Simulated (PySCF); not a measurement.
**C$_{7}$H$_{10}$Si (charge +1, doublet): density, localisation and related maps**

Input

```
{"job": {"kind": "epr", "basis": "pcH-1"}, "charge": 1, "multiplicity": 2}
C      3.262635    -0.175366     1.394071
C      2.033658     0.109071     0.728696
C      0.981971     0.339219     0.167313
Si    -0.560964     0.751735    -0.696978
C     -0.610475     2.323132    -1.723591
C     -2.084214    -0.282162    -0.631180
C     -2.303342    -1.483884     0.047236
C     -1.388435    -2.142304     0.813096
H      3.096321    -0.246740     2.469110
H      3.669548    -1.121726     1.037033
H      3.984820     0.617267     1.199415
H      0.092330     2.270256    -2.553624
H     -0.333674     3.191122    -1.127285
H     -1.601211     2.505842    -2.138538
H     -2.927677     0.100088    -1.198600
H     -3.289807    -1.920954    -0.051879
H     -0.390026    -1.761510     0.951999
H     -1.640215    -3.066770     1.302048
```

Command:

```sh
OMP_NUM_THREADS=1 python probes_run.py task.json out
```

Geometry: GFN2-xTB.

Theory: UKS B3LYP, pcH-1 on C H Si, non-relativistic, mean-field spin-orbit, GIAO (PySCF 2.14.0, density-fitted response routines).

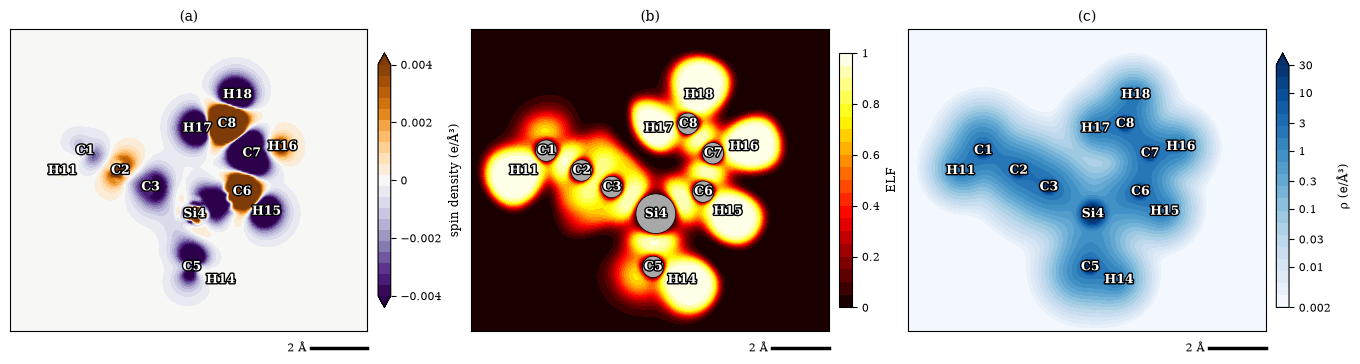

Figure 1. (a) spin density; (b) electron localisation function; (c) total electron density on the plane of atoms C5, Si4 and C6. Grey discs cover the atomic cores in the ELF map.

**What does the map show?**

- The section cuts through C, Si and H sites.
- C–C (1.21 Å): the density is about 2.7 e/Å³ at the midpoint; the ELF peaks at about 0.85 between the atoms: a short, multiple covalent bond.
- C–Si (1.82 Å): ρ is about 0.98 e/Å³ halfway; the ELF peaks at about 0.95 between the atoms (a covalent bond).
- C–H (1.08 Å): the density is about 2.1 e/Å³ at the midpoint; the ELF climbs to about 1 towards the hydrogen, as it does in any bond to H: a covalent bond by its length.
- C–C (1.36 Å): ρ at the midpoint is about 2.2 e/Å³; the ELF peaks at about 0.95 between the atoms, as expected for localised, covalent bonding.
- C–Si (1.88 Å): ρ at the midpoint is about 0.96 e/Å³; the ELF peaks at about 0.95 between the atoms; a shared electron pair.
- The unpaired spin (1 electron) lies mostly on C8 (about 0.4), C6 (about 0.3) and Si4 (about 0.2), in electrons by Hirshfeld's partition.

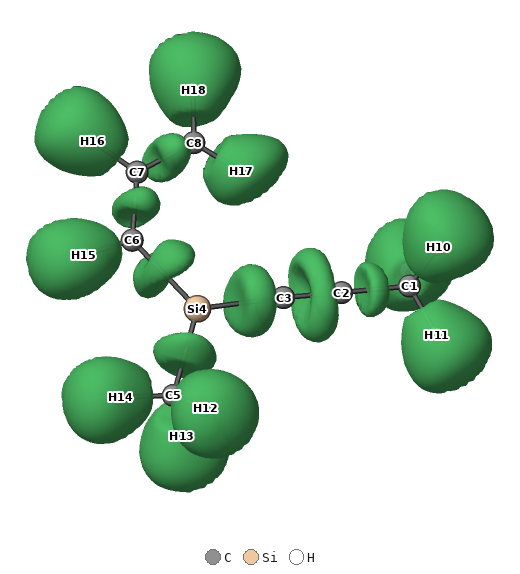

Figure 2. Isosurface of the ELF at 0.8 (green), seen at a tilt. Only the valence region is drawn (cores and ρ < 0.01 e/Å³ removed).

**Describe the localisation domains.**

The surface consists of four regions between bonded C–C atoms (shared pairs), three regions between bonded C–Si atoms (shared pairs) and ten regions around hydrogen nuclei.

Cost: the PySCF run behind this (18 atoms in its input) took 2.9 min on one thread of Arm Neoverse N1, with a peak memory of 1 GiB. The host was shared with other jobs.
